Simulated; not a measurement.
**Molecular dynamics of GeH2BrF3 (part 1 of 4)**

- system: GeH2BrF3
- method: RKS PBE0/def2-SVP

It belongs to a series of runs on one base structure; here: dynamics from the highest image of the converged band. Figures and captions count atoms from 1; the log counts them from 0 in places.

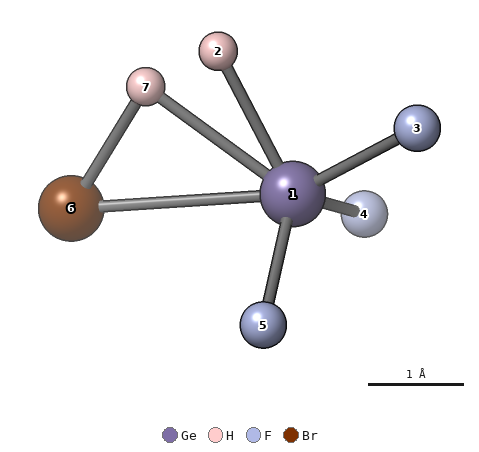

The structure as given in the input (ball-and-stick view, seen at a tilt; atoms are numbered from 1 in the order of the input). Sticks mark near contacts.

Input
```yaml
crystal:
  periodic: [false, false, false]
  atoms:
    - { symbol: Ge, position_ang: [-0.276618, -1.3e-05, 0.016686] }
    - { symbol: H, position_ang: [0.064368, 2.9e-05, 1.718333] }
    - { symbol: F, position_ang: [1.445872, -6.0e-06, -0.127234] }
    - { symbol: F, position_ang: [-0.636279, 1.472585, -0.776224] }
    - { symbol: F, position_ang: [-0.636253, -1.472597, -0.776263] }
    - { symbol: Br, position_ang: [-2.566035, 1.8e-05, 1.182806] }
    - { symbol: H, position_ang: [-0.916454, -1.6e-05, 1.827298] }
basis:
  gaussian: { orbitals: def2-SVP }
hamiltonian:
  xc: pbe0
md:
  timestep: 0.5
  n_steps: 200
  ensemble: nve
  temperature: 300.0
  initial_velocities: maxwell_boltzmann
  seed: 2780
```

Run on 4 threads of Arm Neoverse V1, 24 GiB of memory available, shared host.

Launch command:
```bash
dft run input.yaml --threads 4 --pin off --max-ram 5120MiB --backend cpu --events-out ev --progress --plain --runs-dir out
```

Log
```
Engine: dft, aarch64-unknown-linux-gnu
Functional definition: PBE0
  parameter a = 0.25
  parameter kappa = 0.804
  parameter beta = 0.06672455060314922
  exchange = (1 - a)*pbe_x(kappa = kappa, mu = beta*pi^2/3) + a*exact_x
  correlation = pbe_c(beta = beta)
1191 factors; integrals over basis functions are off by at most 4.5e-4 eV
mean field evaluation 1: about -134699.4055 eV, gradient 5.3e1 eV
mean field evaluation 2: about -134691.5597 eV, gradient 9.0e1 eV
mean field evaluation 4: about -134703.7376 eV, gradient 1.7e0 eV
mean field evaluation 8: about -134703.7618 eV, gradient 7.9e-2 eV
mean field evaluation 16: about -134703.7618 eV, gradient 6.4e-6 eV
mean field -134703.76184278 eV, -4950.2719422331 hartree, gradient 6.8e-6 eV, S^2 0.000000; 0 other end points of the search recorded, 0 dependent functions left out
the calculation of the forces begins
reference -134703.76186483 eV, -4950.2719430433 hartree; 48, 48 occupied and 68, 68 virtual orbitals, 1191 factors
md step     0: t =     0.00 fs  T =   300.0 K  F+E_penalty+E_count = -134703.76184278 eV  E_kin = 0.193890 eV  conserved = -134703.56795278 eV  (28 SCF iters)
these checks for a lower state are left out or cut short: starts, cluster_reference, orbital_swaps, neighbouring_geometries, increment
1191 factors; integrals over basis functions are off by at most 4.5e-4 eV
mean field -134703.76155264 eV, -4950.2719315707 hartree, gradient 1.4e-5 eV, S^2 0.000000; 0 other end points of the search recorded, 0 dependent functions left out
the calculation of the forces begins
reference -134703.76157470 eV, -4950.2719323811 hartree; 48, 48 occupied and 68, 68 virtual orbitals, 1191 factors
md step     1: t =     0.50 fs  T =   299.6 K  F+E_penalty+E_count = -134703.76155264 eV  E_kin = 0.193599 eV  conserved = -134703.56795337 eV  (31 SCF iters)
[... from here on the SCF iterations and repeated set-up lines of each step are left out, up to the last step ...]
md step     2: t =     1.00 fs  T =   298.1 K  F+E_penalty+E_count = -134703.76058624 eV  E_kin = 0.192636 eV  conserved = -134703.56795029 eV  (31 SCF iters)
md step     3: t =     1.50 fs  T =   295.6 K  F+E_penalty+E_count = -134703.75900373 eV  E_kin = 0.191060 eV  conserved = -134703.56794333 eV  (31 SCF iters)
md step     4: t =     2.00 fs  T =   292.4 K  F+E_penalty+E_count = -134703.75692197 eV  E_kin = 0.188989 eV  conserved = -134703.56793343 eV  (31 SCF iters)
md step     5: t =     2.50 fs  T =   288.7 K  F+E_penalty+E_count = -134703.75451014 eV  E_kin = 0.186589 eV  conserved = -134703.56792067 eV  (31 SCF iters)
md step     6: t =     3.00 fs  T =   284.8 K  F+E_penalty+E_count = -134703.75198585 eV  E_kin = 0.184081 eV  conserved = -134703.56790521 eV  (31 SCF iters)
md step     7: t =     3.50 fs  T =   281.2 K  F+E_penalty+E_count = -134703.74960779 eV  E_kin = 0.181720 eV  conserved = -134703.56788809 eV  (31 SCF iters)
md step     8: t =     4.00 fs  T =   278.2 K  F+E_penalty+E_count = -134703.74766283 eV  E_kin = 0.179793 eV  conserved = -134703.56787027 eV  (31 SCF iters)
md step     9: t =     4.50 fs  T =   276.3 K  F+E_penalty+E_count = -134703.74645124 eV  E_kin = 0.178598 eV  conserved = -134703.56785325 eV  (31 SCF iters)
md step    10: t =     5.00 fs  T =   276.1 K  F+E_penalty+E_count = -134703.74626698 eV  E_kin = 0.178429 eV  conserved = -134703.56783769 eV  (31 SCF iters)
md step    11: t =     5.50 fs  T =   277.8 K  F+E_penalty+E_count = -134703.74738151 eV  E_kin = 0.179555 eV  conserved = -134703.56782609 eV  (31 SCF iters)
md step    12: t =     6.00 fs  T =   281.9 K  F+E_penalty+E_count = -134703.75002384 eV  E_kin = 0.182205 eV  conserved = -134703.56781857 eV  (31 SCF iters)
md step    13: t =     6.50 fs  T =   288.7 K  F+E_penalty+E_count = -134703.75437571 eV  E_kin = 0.186561 eV  conserved = -134703.56781474 eV  (31 SCF iters)
md step    14: t =     7.00 fs  T =   298.3 K  F+E_penalty+E_count = -134703.76057980 eV  E_kin = 0.192767 eV  conserved = -134703.56781274 eV  (31 SCF iters)
md step    15: t =     7.50 fs  T =   310.9 K  F+E_penalty+E_count = -134703.76876958 eV  E_kin = 0.200961 eV  conserved = -134703.56780901 eV  (31 SCF iters)
md step    16: t =     8.00 fs  T =   327.0 K  F+E_penalty+E_count = -134703.77911919 eV  E_kin = 0.211319 eV  conserved = -134703.56780048 eV  (31 SCF iters)
md step    17: t =     8.50 fs  T =   346.8 K  F+E_penalty+E_count = -134703.79189233 eV  E_kin = 0.224108 eV  conserved = -134703.56778480 eV  (30 SCF iters)
md step    18: t =     9.00 fs  T =   370.9 K  F+E_penalty+E_count = -134703.80746262 eV  E_kin = 0.239698 eV  conserved = -134703.56776444 eV  (28 SCF iters)
md step    19: t =     9.50 fs  T =   400.0 K  F+E_penalty+E_count = -134703.82626169 eV  E_kin = 0.258514 eV  conserved = -134703.56774750 eV  (31 SCF iters)
md step    20: t =    10.00 fs  T =   434.6 K  F+E_penalty+E_count = -134703.84864273 eV  E_kin = 0.280897 eV  conserved = -134703.56774550 eV  (31 SCF iters)
md step    21: t =    10.50 fs  T =   474.9 K  F+E_penalty+E_count = -134703.87469892 eV  E_kin = 0.306931 eV  conserved = -134703.56776760 eV  (31 SCF iters)
md step    22: t =    11.00 fs  T =   520.4 K  F+E_penalty+E_count = -134703.90412958 eV  E_kin = 0.336316 eV  conserved = -134703.56781330 eV  (31 SCF iters)
md step    23: t =    11.50 fs  T =   570.0 K  F+E_penalty+E_count = -134703.93625260 eV  E_kin = 0.368381 eV  conserved = -134703.56787137 eV  (31 SCF iters)
md step    24: t =    12.00 fs  T =   622.4 K  F+E_penalty+E_count = -134703.97018388 eV  E_kin = 0.402259 eV  conserved = -134703.56792451 eV  (31 SCF iters)
md step    25: t =    12.50 fs  T =   676.4 K  F+E_penalty+E_count = -134704.00510529 eV  E_kin = 0.437146 eV  conserved = -134703.56795893 eV  (31 SCF iters)
md step    26: t =    13.00 fs  T =   731.1 K  F+E_penalty+E_count = -134704.04048126 eV  E_kin = 0.472510 eV  conserved = -134703.56797115 eV  (31 SCF iters)
md step    27: t =    13.50 fs  T =   786.2 K  F+E_penalty+E_count = -134704.07611811 eV  E_kin = 0.508149 eV  conserved = -134703.56796921 eV  (31 SCF iters)
md step    28: t =    14.00 fs  T =   841.8 K  F+E_penalty+E_count = -134704.11204573 eV  E_kin = 0.544078 eV  conserved = -134703.56796763 eV  (30 SCF iters)
md step    29: t =    14.50 fs  T =   897.9 K  F+E_penalty+E_count = -134704.14829081 eV  E_kin = 0.580310 eV  conserved = -134703.56798109 eV  (31 SCF iters)
md step    30: t =    15.00 fs  T =   954.1 K  F+E_penalty+E_count = -134704.18465150 eV  E_kin = 0.616634 eV  conserved = -134703.56801717 eV  (31 SCF iters)
md step    31: t =    15.50 fs  T =  1009.6 K  F+E_penalty+E_count = -134704.22058527 eV  E_kin = 0.652515 eV  conserved = -134703.56807075 eV  (31 SCF iters)
md step    32: t =    16.00 fs  T =  1063.2 K  F+E_penalty+E_count = -134704.25528508 eV  E_kin = 0.687160 eV  conserved = -134703.56812488 eV  (30 SCF iters)
md step    33: t =    16.50 fs  T =  1113.7 K  F+E_penalty+E_count = -134704.28793876 eV  E_kin = 0.719782 eV  conserved = -134703.56815704 eV  (31 SCF iters)
md step    34: t =    17.00 fs  T =  1160.3 K  F+E_penalty+E_count = -134704.31806987 eV  E_kin = 0.749919 eV  conserved = -134703.56815136 eV  (31 SCF iters)
md step    35: t =    17.50 fs  T =  1203.2 K  F+E_penalty+E_count = -134704.34576701 eV  E_kin = 0.777655 eV  conserved = -134703.56811197 eV  (31 SCF iters)
md step    36: t =    18.00 fs  T =  1243.3 K  F+E_penalty+E_count = -134704.37160880 eV  E_kin = 0.803544 eV  conserved = -134703.56806493 eV  (31 SCF iters)
md step    37: t =    18.50 fs  T =  1281.5 K  F+E_penalty+E_count = -134704.39626197 eV  E_kin = 0.828219 eV  conserved = -134703.56804343 eV  (28 SCF iters)
md step    38: t =    19.00 fs  T =  1318.2 K  F+E_penalty+E_count = -134704.41998867 eV  E_kin = 0.851926 eV  conserved = -134703.56806267 eV  (31 SCF iters)
md step    39: t =    19.50 fs  T =  1352.8 K  F+E_penalty+E_count = -134704.44243166 eV  E_kin = 0.874325 eV  conserved = -134703.56810662 eV  (31 SCF iters)
md step    40: t =    20.00 fs  T =  1384.4 K  F+E_penalty+E_count = -134704.46286215 eV  E_kin = 0.894721 eV  conserved = -134703.56814162 eV  (31 SCF iters)
md step    41: t =    20.50 fs  T =  1412.0 K  F+E_penalty+E_count = -134704.48070109 eV  E_kin = 0.912563 eV  conserved = -134703.56813835 eV  (31 SCF iters)
md step    42: t =    21.00 fs  T =  1435.6 K  F+E_penalty+E_count = -134704.49594546 eV  E_kin = 0.927851 eV  conserved = -134703.56809489 eV  (31 SCF iters)
md step    43: t =    21.50 fs  T =  1456.3 K  F+E_penalty+E_count = -134704.50921622 eV  E_kin = 0.941185 eV  conserved = -134703.56803117 eV  (31 SCF iters)
md step    44: t =    22.00 fs  T =  1475.3 K  F+E_penalty+E_count = -134704.52145619 eV  E_kin = 0.953481 eV  conserved = -134703.56797542 eV  (32 SCF iters)
md step    45: t =    22.50 fs  T =  1493.9 K  F+E_penalty+E_count = -134704.53348336 eV  E_kin = 0.965532 eV  conserved = -134703.56795086 eV  (31 SCF iters)
md step    46: t =    23.00 fs  T =  1512.7 K  F+E_penalty+E_count = -134704.54563496 eV  E_kin = 0.977672 eV  conserved = -134703.56796345 eV  (31 SCF iters)
md step    47: t =    23.50 fs  T =  1531.3 K  F+E_penalty+E_count = -134704.55767238 eV  E_kin = 0.989673 eV  conserved = -134703.56799940 eV  (31 SCF iters)
md step    48: t =    24.00 fs  T =  1548.8 K  F+E_penalty+E_count = -134704.56898987 eV  E_kin = 1.000958 eV  conserved = -134703.56803145 eV  (31 SCF iters)
md step    49: t =    24.50 fs  T =  1564.3 K  F+E_penalty+E_count = -134704.57904047 eV  E_kin = 1.011008 eV  conserved = -134703.56803198 eV  (31 SCF iters)
md step    50: t =    25.00 fs  T =  1577.9 K  F+E_penalty+E_count = -134704.58776558 eV  E_kin = 1.019776 eV  conserved = -134703.56799008 eV  (31 SCF iters)
md step    51: t =    25.50 fs  T =  1590.3 K  F+E_penalty+E_count = -134704.59575197 eV  E_kin = 1.027828 eV  conserved = -134703.56792358 eV  (31 SCF iters)
md step    52: t =    26.00 fs  T =  1603.1 K  F+E_penalty+E_count = -134704.60394986 eV  E_kin = 1.036076 eV  conserved = -134703.56787366 eV  (31 SCF iters)
md step    53: t =    26.50 fs  T =  1617.2 K  F+E_penalty+E_count = -134704.61307873 eV  E_kin = 1.045207 eV  conserved = -134703.56787158 eV  (31 SCF iters)
md step    54: t =    27.00 fs  T =  1632.8 K  F+E_penalty+E_count = -134704.62316207 eV  E_kin = 1.055247 eV  conserved = -134703.56791461 eV  (31 SCF iters)
md step    55: t =    27.50 fs  T =  1648.8 K  F+E_penalty+E_count = -134704.63356626 eV  E_kin = 1.065599 eV  conserved = -134703.56796772 eV  (31 SCF iters)
md step    56: t =    28.00 fs  T =  1664.1 K  F+E_penalty+E_count = -134704.64352167 eV  E_kin = 1.075530 eV  conserved = -134703.56799194 eV  (29 SCF iters)
md step    57: t =    28.50 fs  T =  1678.4 K  F+E_penalty+E_count = -134704.65271214 eV  E_kin = 1.084742 eV  conserved = -134703.56797030 eV  (31 SCF iters)
md step    58: t =    29.00 fs  T =  1692.1 K  F+E_penalty+E_count = -134704.66152104 eV  E_kin = 1.093604 eV  conserved = -134703.56791713 eV  (31 SCF iters)
md step    59: t =    29.50 fs  T =  1706.6 K  F+E_penalty+E_count = -134704.67081970 eV  E_kin = 1.102953 eV  conserved = -134703.56786642 eV  (31 SCF iters)
md step    60: t =    30.00 fs  T =  1723.1 K  F+E_penalty+E_count = -134704.68147704 eV  E_kin = 1.113638 eV  conserved = -134703.56783943 eV  (31 SCF iters)
md step    61: t =    30.50 fs  T =  1742.3 K  F+E_penalty+E_count = -134704.69393081 eV  E_kin = 1.126079 eV  conserved = -134703.56785216 eV  (31 SCF iters)
md step    62: t =    31.00 fs  T =  1764.0 K  F+E_penalty+E_count = -134704.70797247 eV  E_kin = 1.140076 eV  conserved = -134703.56789654 eV  (31 SCF iters)
md step    63: t =    31.50 fs  T =  1787.0 K  F+E_penalty+E_count = -134704.72288371 eV  E_kin = 1.154938 eV  conserved = -134703.56794604 eV  (31 SCF iters)
md step    64: t =    32.00 fs  T =  1810.1 K  F+E_penalty+E_count = -134704.73785174 eV  E_kin = 1.169883 eV  conserved = -134703.56796871 eV  (31 SCF iters)
md step    65: t =    32.50 fs  T =  1832.8 K  F+E_penalty+E_count = -134704.75246440 eV  E_kin = 1.184518 eV  conserved = -134703.56794648 eV  (31 SCF iters)
md step    66: t =    33.00 fs  T =  1855.3 K  F+E_penalty+E_count = -134704.76698917 eV  E_kin = 1.199099 eV  conserved = -134703.56789004 eV  (31 SCF iters)
md step    67: t =    33.50 fs  T =  1879.0 K  F+E_penalty+E_count = -134704.78220792 eV  E_kin = 1.214370 eV  conserved = -134703.56783828 eV  (31 SCF iters)
md step    68: t =    34.00 fs  T =  1904.7 K  F+E_penalty+E_count = -134704.79885116 eV  E_kin = 1.231021 eV  conserved = -134703.56783011 eV  (31 SCF iters)
md step    69: t =    34.50 fs  T =  1932.8 K  F+E_penalty+E_count = -134704.81703279 eV  E_kin = 1.249160 eV  conserved = -134703.56787288 eV  (31 SCF iters)
md step    70: t =    35.00 fs  T =  1962.3 K  F+E_penalty+E_count = -134704.83614206 eV  E_kin = 1.268205 eV  conserved = -134703.56793706 eV  (27 SCF iters)
md step    71: t =    35.50 fs  T =  1991.8 K  F+E_penalty+E_count = -134704.85528227 eV  E_kin = 1.287304 eV  conserved = -134703.56797842 eV  (27 SCF iters)
md step    72: t =    36.00 fs  T =  2020.6 K  F+E_penalty+E_count = -134704.87390576 eV  E_kin = 1.305931 eV  conserved = -134703.56797453 eV  (27 SCF iters)
md step    73: t =    36.50 fs  T =  2048.9 K  F+E_penalty+E_count = -134704.89215714 eV  E_kin = 1.324224 eV  conserved = -134703.56793273 eV  (27 SCF iters)
md step    74: t =    37.00 fs  T =  2077.8 K  F+E_penalty+E_count = -134704.91074789 eV  E_kin = 1.342865 eV  conserved = -134703.56788336 eV  (27 SCF iters)
md step    75: t =    37.50 fs  T =  2108.4 K  F+E_penalty+E_count = -134704.93049485 eV  E_kin = 1.362638 eV  conserved = -134703.56785733 eV  (27 SCF iters)
md step    76: t =    38.00 fs  T =  2141.4 K  F+E_penalty+E_count = -134704.95183130 eV  E_kin = 1.383960 eV  conserved = -134703.56787111 eV  (31 SCF iters)
md step    77: t =    38.50 fs  T =  2176.4 K  F+E_penalty+E_count = -134704.97454006 eV  E_kin = 1.406620 eV  conserved = -134703.56791997 eV  (27 SCF iters)
md step    78: t =    39.00 fs  T =  2212.4 K  F+E_penalty+E_count = -134704.99782781 eV  E_kin = 1.429847 eV  conserved = -134703.56798032 eV  (27 SCF iters)
md step    79: t =    39.50 fs  T =  2247.7 K  F+E_penalty+E_count = -134705.02070485 eV  E_kin = 1.452687 eV  conserved = -134703.56801796 eV  (27 SCF iters)
md step    80: t =    40.00 fs  T =  2281.4 K  F+E_penalty+E_count = -134705.04250142 eV  E_kin = 1.474489 eV  conserved = -134703.56801201 eV  (27 SCF iters)
md step    81: t =    40.50 fs  T =  2313.5 K  F+E_penalty+E_count = -134705.06321267 eV  E_kin = 1.495246 eV  conserved = -134703.56796703 eV  (27 SCF iters)
md step    82: t =    41.00 fs  T =  2344.9 K  F+E_penalty+E_count = -134705.08343095 eV  E_kin = 1.515514 eV  conserved = -134703.56791727 eV  (27 SCF iters)
md step    83: t =    41.50 fs  T =  2376.5 K  F+E_penalty+E_count = -134705.10384039 eV  E_kin = 1.535937 eV  conserved = -134703.56790387 eV  (27 SCF iters)
md step    84: t =    42.00 fs  T =  2408.6 K  F+E_penalty+E_count = -134705.12461655 eV  E_kin = 1.556674 eV  conserved = -134703.56794298 eV  (35 SCF iters)
md step    85: t =    42.50 fs  T =  2440.3 K  F+E_penalty+E_count = -134705.14520403 eV  E_kin = 1.577194 eV  conserved = -134703.56801048 eV  (34 SCF iters)
md step    86: t =    43.00 fs  T =  2470.4 K  F+E_penalty+E_count = -134705.16466627 eV  E_kin = 1.596604 eV  conserved = -134703.56806249 eV  (34 SCF iters)
md step    87: t =    43.50 fs  T =  2497.7 K  F+E_penalty+E_count = -134705.18231761 eV  E_kin = 1.614247 eV  conserved = -134703.56807041 eV  (34 SCF iters)
md step    88: t =    44.00 fs  T =  2522.2 K  F+E_penalty+E_count = -134705.19814813 eV  E_kin = 1.630112 eV  conserved = -134703.56803619 eV  (34 SCF iters)
md step    89: t =    44.50 fs  T =  2544.9 K  F+E_penalty+E_count = -134705.21278468 eV  E_kin = 1.644798 eV  conserved = -134703.56798667 eV  (34 SCF iters)
md step    90: t =    45.00 fs  T =  2567.1 K  F+E_penalty+E_count = -134705.22707406 eV  E_kin = 1.659121 eV  conserved = -134703.56795350 eV  (34 SCF iters)
md step    91: t =    45.50 fs  T =  2589.5 K  F+E_penalty+E_count = -134705.24157899 eV  E_kin = 1.673622 eV  conserved = -134703.56795702 eV  (34 SCF iters)
md step    92: t =    46.00 fs  T =  2612.2 K  F+E_penalty+E_count = -134705.25625438 eV  E_kin = 1.688258 eV  conserved = -134703.56799683 eV  (33 SCF iters)
md step    93: t =    46.50 fs  T =  2634.1 K  F+E_penalty+E_count = -134705.27045280 eV  E_kin = 1.702401 eV  conserved = -134703.56805212 eV  (33 SCF iters)
md step    94: t =    47.00 fs  T =  2653.8 K  F+E_penalty+E_count = -134705.28325573 eV  E_kin = 1.715165 eV  conserved = -134703.56809086 eV  (31 SCF iters)
md step    95: t =    47.50 fs  T =  2670.4 K  F+E_penalty+E_count = -134705.29397901 eV  E_kin = 1.725892 eV  conserved = -134703.56808684 eV  (31 SCF iters)
md step    96: t =    48.00 fs  T =  2683.8 K  F+E_penalty+E_count = -134705.30258024 eV  E_kin = 1.734541 eV  conserved = -134703.56803951 eV  (28 SCF iters)
md step    97: t =    48.50 fs  T =  2694.9 K  F+E_penalty+E_count = -134705.30968197 eV  E_kin = 1.741704 eV  conserved = -134703.56797807 eV  (30 SCF iters)
md step    98: t =    49.00 fs  T =  2704.9 K  F+E_penalty+E_count = -134705.31613844 eV  E_kin = 1.748192 eV  conserved = -134703.56794605 eV  (33 SCF iters)
md step    99: t =    49.50 fs  T =  2714.6 K  F+E_penalty+E_count = -134705.32241083 eV  E_kin = 1.754445 eV  conserved = -134703.56796562 eV  (32 SCF iters)
md step   100: t =    50.00 fs  T =  2723.5 K  F+E_penalty+E_count = -134705.32824297 eV  E_kin = 1.760223 eV  conserved = -134703.56802015 eV  (32 SCF iters)
md step   101: t =    50.50 fs  T =  2730.7 K  F+E_penalty+E_count = -134705.33290368 eV  E_kin = 1.764836 eV  conserved = -134703.56806735 eV  (33 SCF iters)
md step   102: t =    51.00 fs  T =  2735.1 K  F+E_penalty+E_count = -134705.33579491 eV  E_kin = 1.767722 eV  conserved = -134703.56807281 eV  (33 SCF iters)
md step   103: t =    51.50 fs  T =  2737.0 K  F+E_penalty+E_count = -134705.33694607 eV  E_kin = 1.768911 eV  conserved = -134703.56803508 eV  (31 SCF iters)
md step   104: t =    52.00 fs  T =  2737.2 K  F+E_penalty+E_count = -134705.33705470 eV  E_kin = 1.769078 eV  conserved = -134703.56797621 eV  (31 SCF iters)
md step   105: t =    52.50 fs  T =  2737.4 K  F+E_penalty+E_count = -134705.33712391 eV  E_kin = 1.769196 eV  conserved = -134703.56792820 eV  (25 SCF iters)
md step   106: t =    53.00 fs  T =  2738.7 K  F+E_penalty+E_count = -134705.33794889 eV  E_kin = 1.770033 eV  conserved = -134703.56791593 eV  (26 SCF iters)
```

The PBE0/def2-SVP dynamics run behind this (7 atoms in its input) took 6.9 min (wall time) on 4 threads of Arm Neoverse V1. The machine was shared, so the time is rough. The program was a development build.
